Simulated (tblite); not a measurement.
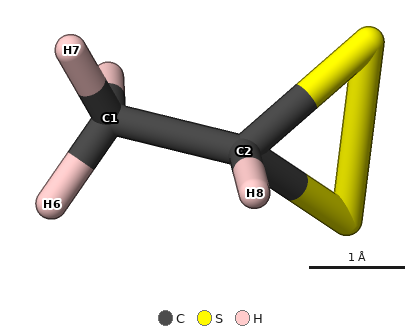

**Figure 1.** The structure as given in the input (stick view, seen at an oblique angle; atoms are numbered from 1 in the order of the input). Bond lengths as drawn: C–C 1.50 Å, C–H 1.09 Å, C–S 1.80 Å and S–S 2.05 Å.

# C$_{2}$H$_{4}$S$_{2}$: geometry relaxation

The run: geometry relaxation of C$_{2}$H$_{4}$S$_{2}$, SMILES CC1SS1. Method and program: GFN2-xTB, R-SCC (tblite 0.8.0).

The geometry comes from this level: GFN2-xTB.

Input file (calc.py)
```python
"""GFN2-xTB geometry optimisation"""
import json
import numpy as np
from tblite.interface import Calculator
from tblite.interface import symbols_to_numbers
from scipy.optimize import minimize

symbols = list(map(str, np.loadtxt("start.xyz", skiprows=2, usecols=0, dtype=str, ndmin=1)))
numbers = np.array(symbols_to_numbers(symbols))
positions = np.loadtxt("start.xyz", skiprows=2, usecols=(1, 2, 3), ndmin=2) / 0.52917721

calc = Calculator("GFN2-xTB", numbers, positions, charge=0, uhf=0)
calc.set("verbosity", 0)
calc.set("accuracy", 0.01)
last, frames, energies, grads = [None], [], [], []

def fun(x):
    calc.update(x.reshape(-1, 3))
    last[0] = calc.singlepoint(last[0])
    return float(last[0].get('energy')), last[0].get('gradient').ravel()

def show(x):
    e, g = fun(x)
    frames.append(x.reshape(-1, 3).tolist())
    energies.append(e)
    grads.append(g.reshape(-1, 3).tolist())
    print(f"{len(energies) - 1:4d} {e:16.9f} {np.abs(g).max():12.3e} {np.linalg.norm(g):12.3e}")

print("step      energy/Eh       max grad     grad norm")
show(positions.ravel())
opt = minimize(fun, positions.ravel(), jac=True, method="BFGS", callback=show, options={"gtol": 3e-05, "maxiter": 500})
print("converged:", opt.success, "-", opt.message)
fun(opt.x)
res = last[0]
final = opt.x.reshape(-1, 3)
print("final geometry (angstrom)")
for s, p in zip(symbols, final * 0.529177210903):
    print(f"{s:<2} {p[0]:12.6f} {p[1]:12.6f} {p[2]:12.6f}")
print(f"E(total): {res.get('energy') * 627.5095:.8f} kcal/mol")
eps = np.atleast_2d(res.get("orbital-energies")) * 27.211386
occ = np.atleast_2d(res.get("orbital-occupations"))
filled = occ.sum(axis=0) if eps.shape[0] == 1 else occ[0]
homo = np.nonzero(filled > 0.5)[0].max()
print(f"HOMO {eps[0, homo]:.4f} eV")
if homo + 1 < eps.shape[1]:
    print(f"LUMO {eps[0, homo + 1]:.4f} eV, gap {eps[0, homo + 1] - eps[0, homo]:.4f} eV")
mu = res.get("dipole") * 2.541746
print(f"dipole: {np.linalg.norm(mu):.4f} D, components " + " ".join(f"{c:.4f}" for c in mu))
q = res.get("charges")
print("Charges:", " ".join(f"{s}{i + 1}={c:+.4f}" for i, (s, c) in enumerate(zip(symbols, q))))
out = {k: np.asarray(res.get(k)).tolist() for k in ("energy", "gradient", "charges", "dipole", "orbital-energies", "orbital-occupations")}
out.update(symbols=symbols, positions=(positions * 0.529177210903).tolist(), final=final.tolist(), frames=frames, step_energies=energies, grads=grads, success=bool(opt.success))
json.dump(out, open("results.json", "w"))
```

File start.xyz
```
8

C     -0.307610     0.831930    -0.144900
C     -0.082430    -0.627840     0.106670
S      1.230660    -1.108400     1.240040
S      1.245700    -1.455100    -0.782630
H      0.642390     1.354770    -0.230880
H     -0.869860     0.966970    -1.067830
H     -0.876680     1.266250     0.675950
H     -0.982170    -1.228580     0.203580
```

Hardware: 1 thread of Intel Xeon @ 2.70GHz, 189 GiB of memory available, shared host.

Launched with:
```bash
python calc.py
```

Output
```
step      energy/Eh       max grad     grad norm
   0    -12.804255287    4.606e-04    6.733e-04
   1    -12.804255592    1.565e-04    2.533e-04
   2    -12.804255654    4.941e-05    1.204e-04
   3    -12.804255671    5.090e-05    1.116e-04
   4    -12.804255697    4.754e-05    9.622e-05
   5    -12.804255718    3.367e-05    8.975e-05
   6    -12.804255728    3.298e-05    8.221e-05
   7    -12.804255742    3.189e-05    7.144e-05
   8    -12.804255750    2.956e-05    6.458e-05
converged: True - Optimization terminated successfully.
final geometry (angstrom)
C     -0.307874     0.832178    -0.144871
C     -0.081922    -0.627856     0.106952
S      1.230972    -1.108551     1.239974
S      1.245592    -1.455389    -0.782604
H      0.642180     1.355074    -0.230806
H     -0.869667     0.966541    -1.068082
H     -0.876720     1.266122     0.676168
H     -0.982562    -1.228117     0.203269
E(total): -8034.79212345 kcal/mol
HOMO -9.8844 eV
LUMO -7.9175 eV, gap 1.9669 eV
dipole: 2.7532 D, components -2.2630 1.5427 -0.2806
Charges: C1=-0.1106 C2=+0.0777 S3=-0.1062 S4=-0.1062 H5=+0.0701 H6=+0.0614 H7=+0.0615 H8=+0.0523
```

Trajectory as extended XYZ (Å, eV, eV/Å), 9 frames, from step=0 to step=8
```
8
Properties=species:S:1:pos:R:3:forces:R:3 step=0 energy=-348.42154
C    -0.3076    0.8319   -0.1449   -0.0138   0.0129  -0.0014
C    -0.0824   -0.6278    0.1067    0.0237  -0.0058   0.0040
S     1.2307   -1.1084    1.2400   -0.0019   0.0004  -0.0030
S     1.2457   -1.4551   -0.7826   -0.0031   0.0001   0.0017
H     0.6424    1.3548   -0.2309    0.0021   0.0005   0.0003
H    -0.8699    0.9670   -1.0678    0.0028  -0.0022   0.0000
H    -0.8767    1.2663    0.6760    0.0027  -0.0021  -0.0007
H    -0.9822   -1.2286    0.2036   -0.0126  -0.0037  -0.0010
8
Properties=species:S:1:pos:R:3:forces:R:3 step=1 energy=-348.42154
C    -0.3078    0.8321   -0.1449   -0.0039   0.0054  -0.0006
C    -0.0822   -0.6279    0.1067    0.0080  -0.0025   0.0028
S     1.2306   -1.1084    1.2400    0.0009  -0.0003  -0.0002
S     1.2457   -1.4551   -0.7826   -0.0005  -0.0012  -0.0004
H     0.6424    1.3548   -0.2309   -0.0003   0.0005   0.0003
H    -0.8698    0.9669   -1.0678    0.0008  -0.0017  -0.0022
H    -0.8767    1.2662    0.6759    0.0003  -0.0006   0.0018
H    -0.9823   -1.2286    0.2036   -0.0053   0.0003  -0.0015
8
Properties=species:S:1:pos:R:3:forces:R:3 step=2 energy=-348.42155
C    -0.3078    0.8321   -0.1449    0.0001   0.0003   0.0001
C    -0.0820   -0.6279    0.1068   -0.0002   0.0001   0.0017
S     1.2307   -1.1084    1.2400    0.0021  -0.0007   0.0008
S     1.2457   -1.4551   -0.7826    0.0005  -0.0017  -0.0009
H     0.6424    1.3548   -0.2309   -0.0010   0.0010   0.0003
H    -0.8698    0.9669   -1.0679    0.0002  -0.0015  -0.0025
H    -0.8767    1.2662    0.6760   -0.0006   0.0000   0.0023
H    -0.9824   -1.2286    0.2036   -0.0011   0.0024  -0.0016
8
Properties=species:S:1:pos:R:3:forces:R:3 step=3 energy=-348.42155
C    -0.3078    0.8322   -0.1449    0.0005  -0.0008   0.0003
C    -0.0820   -0.6280    0.1068   -0.0014   0.0008   0.0011
S     1.2307   -1.1084    1.2400    0.0020  -0.0007   0.0005
S     1.2457   -1.4551   -0.7826    0.0004  -0.0015  -0.0005
H     0.6424    1.3548   -0.2309   -0.0010   0.0011   0.0002
H    -0.8698    0.9669   -1.0679    0.0003  -0.0014  -0.0019
H    -0.8767    1.2662    0.6760   -0.0006   0.0000   0.0018
H    -0.9824   -1.2286    0.2035   -0.0002   0.0026  -0.0015
8
Properties=species:S:1:pos:R:3:forces:R:3 step=4 energy=-348.42155
C    -0.3079    0.8322   -0.1449    0.0005  -0.0016   0.0005
C    -0.0820   -0.6280    0.1068   -0.0017   0.0013   0.0002
S     1.2307   -1.1084    1.2400    0.0014  -0.0007  -0.0003
S     1.2457   -1.4552   -0.7826   -0.0002  -0.0009   0.0004
H     0.6424    1.3548   -0.2309   -0.0010   0.0013   0.0002
H    -0.8698    0.9668   -1.0680    0.0006  -0.0014  -0.0005
H    -0.8767    1.2662    0.6761   -0.0003  -0.0003   0.0005
H    -0.9825   -1.2285    0.2035    0.0006   0.0024  -0.0010
8
Properties=species:S:1:pos:R:3:forces:R:3 step=5 energy=-348.42155
C    -0.3079    0.8322   -0.1449    0.0004  -0.0014   0.0005
C    -0.0820   -0.6279    0.1069   -0.0007   0.0012  -0.0007
S     1.2308   -1.1085    1.2400    0.0004  -0.0005  -0.0011
S     1.2457   -1.4553   -0.7827   -0.0010  -0.0003   0.0013
H     0.6423    1.3549   -0.2308   -0.0009   0.0012   0.0002
H    -0.8698    0.9668   -1.0681    0.0009  -0.0013   0.0012
H    -0.8767    1.2662    0.6762    0.0000  -0.0007  -0.0011
H    -0.9825   -1.2284    0.2034    0.0009   0.0017  -0.0004
8
Properties=species:S:1:pos:R:3:forces:R:3 step=6 energy=-348.42155
C    -0.3079    0.8322   -0.1449    0.0004  -0.0007   0.0004
C    -0.0820   -0.6279    0.1069    0.0002   0.0008  -0.0008
S     1.2309   -1.1085    1.2400   -0.0001  -0.0004  -0.0011
S     1.2457   -1.4553   -0.7826   -0.0012  -0.0001   0.0012
H     0.6423    1.3549   -0.2308   -0.0008   0.0011   0.0002
H    -0.8698    0.9667   -1.0681    0.0009  -0.0011   0.0017
H    -0.8767    1.2662    0.6762   -0.0001  -0.0008  -0.0015
H    -0.9826   -1.2283    0.2034    0.0007   0.0011   0.0000
8
Properties=species:S:1:pos:R:3:forces:R:3 step=7 energy=-348.42155
C    -0.3079    0.8322   -0.1449    0.0005   0.0005   0.0001
C    -0.0819   -0.6279    0.1070    0.0014  -0.0001  -0.0007
S     1.2309   -1.1085    1.2400   -0.0008  -0.0001  -0.0005
S     1.2456   -1.4554   -0.7826   -0.0011  -0.0001   0.0002
H     0.6422    1.3550   -0.2308   -0.0003   0.0010   0.0003
H    -0.8697    0.9666   -1.0681    0.0005  -0.0008   0.0016
H    -0.8767    1.2662    0.6762   -0.0004  -0.0007  -0.0016
H    -0.9826   -1.2282    0.2033    0.0001   0.0002   0.0005
8
Properties=species:S:1:pos:R:3:forces:R:3 step=8 energy=-348.42155
C    -0.3079    0.8322   -0.1449    0.0007   0.0010   0.0000
C    -0.0819   -0.6279    0.1070    0.0015  -0.0005  -0.0003
S     1.2310   -1.1085    1.2400   -0.0009   0.0000   0.0002
S     1.2456   -1.4554   -0.7826   -0.0007  -0.0003  -0.0007
H     0.6422    1.3551   -0.2308    0.0002   0.0011   0.0003
H    -0.8697    0.9665   -1.0681    0.0000  -0.0006   0.0010
H    -0.8767    1.2661    0.6762   -0.0007  -0.0004  -0.0011
H    -0.9826   -1.2281    0.2033   -0.0001  -0.0002   0.0007
```

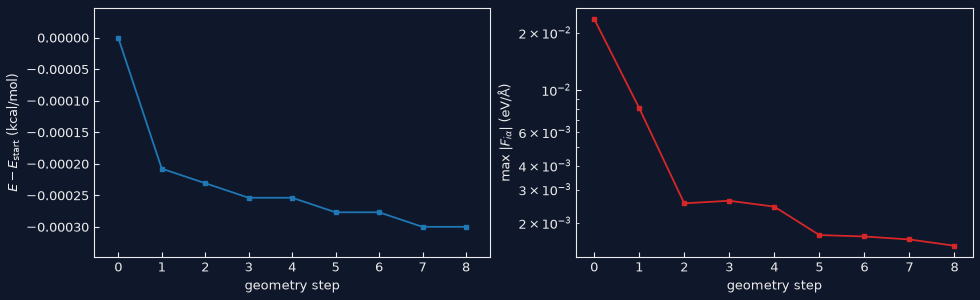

**Figure 2.** Progress of the relaxation, step by step (steps are counted from 0). The atoms keep their places after the best rigid fit (all moves are under 0.005 Å). After 8 geometry steps the energy has fallen by next to nothing (0.0 kcal/mol). Largest force component: 0.024 eV/Å at the start, 0.0015 eV/Å at the end.

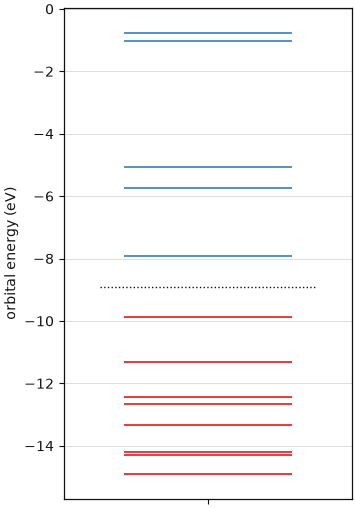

**Figure 3.** Orbital energies near the frontier; the dotted line parts filled from empty levels, and levels within 0.02 eV of each other stand side by side. Highest filled −9.88 eV, lowest empty −7.92 eV, 1.96 eV apart.

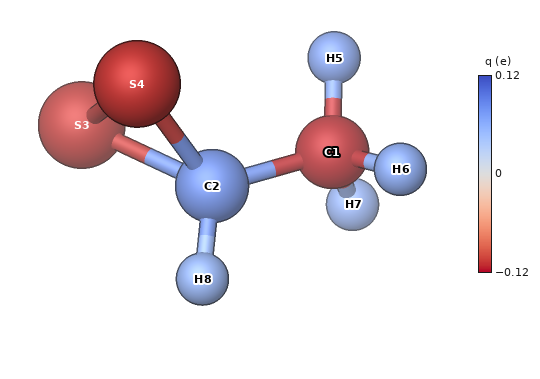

**Figure 4.** Mulliken charges, as the colour of each atom (ball-and-stick view, seen at an oblique angle; atoms are numbered from 1 in the order of the input). By element: C −0.11 to +0.08, S −0.11 and H +0.05 to +0.07 e.

Results in brief

| quantity | value |
| --- | --- |
| outcome | converged |
| total energy | −12.804256 hartree |
| basis functions | 30 |
| largest force | 0.002 eV/Å |
| HOMO | −9.88 eV |
| LUMO | −7.92 eV |
| dipole moment | 2.75 D |
| wall time | 1.1 s |
| peak memory | 0.081 GiB |
